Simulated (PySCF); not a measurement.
```xyz
39
charge 0, multiplicity 1
C     5.0203    2.1739    0.3911
C     3.7696    1.3688    0.5745
C     3.7873   -0.0141    0.4475
C     2.6433   -0.7646    0.6473
C     1.4374   -0.1459    0.9595
P    -0.0674   -1.0750    1.4232
C    -1.3439   -0.1073    0.5292
C    -2.6347   -0.1375    1.0458
C    -3.6617    0.5475    0.4240
C    -3.4231    1.2874   -0.7270
C    -4.5252    2.0557   -1.3909
C    -2.1299    1.3214   -1.2370
C    -1.1012    0.6350   -0.6219
C     0.0034   -2.5931    0.3060
C    -1.2513   -3.4182    0.5811
C     0.1591   -2.3078   -1.1815
C     1.4273    1.2390    1.1211
C     2.5714    1.9838    0.9186
H     4.7894    3.1855    0.0640
H     5.6817    1.7097   -0.3378
H     5.5564    2.2398    1.3392
H     4.7145   -0.5112    0.1972
H     2.6953   -1.8400    0.5591
H    -2.8278   -0.7037    1.9468
H    -4.6600    0.5127    0.8383
H    -4.5418    3.0807   -1.0173
H    -5.4937    1.6060   -1.1834
H    -4.3757    2.0941   -2.4680
H    -1.9280    1.8949   -2.1316
H    -0.1042    0.6830   -1.0353
H     0.8718   -3.1644    0.6588
H    -2.1418   -2.8763    0.2655
H    -1.3411   -3.6341    1.6446
H    -1.2162   -4.3627    0.0404
H     0.2823   -3.2451   -1.7240
H    -0.7238   -1.8040   -1.5705
H     1.0294   -1.6841   -1.3766
H     0.5071    1.7326    1.4032
H     2.5403    3.0580    1.0385
```

Describe the molecule in this file.

It has 39 atoms: 17 carbon, 21 hydrogen and 1 phosphorus (C17H21P). SMILES: `Cc1ccc(P(c2ccc(C)cc2)C(C)C)cc1`. Independent rings (smallest set): 2 of 6 members, 2 of them aromatic. This geometry has C1 symmetry.

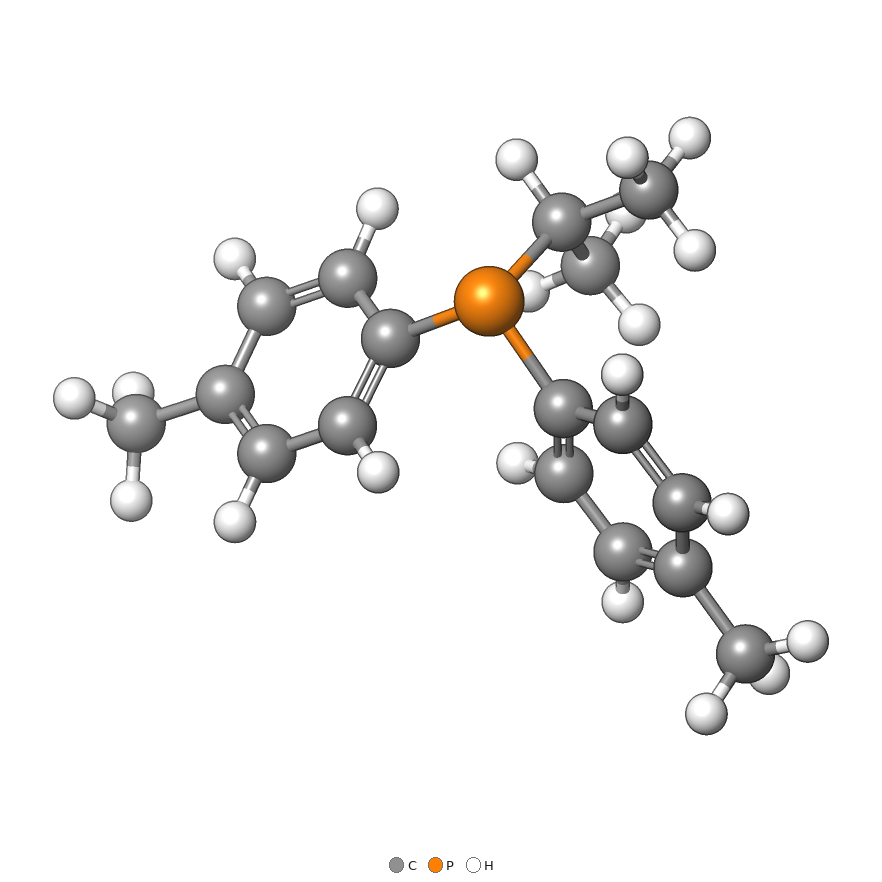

Source: calculation with PySCF.

The PBE0-D3(BJ)/def2-SVP geometry optimisation behind this (39 atoms in its input) took 2.2 min of wall time on 4 threads of Arm Neoverse V1, with a peak memory of 3.2 GiB. The host was shared, so the time is rough.
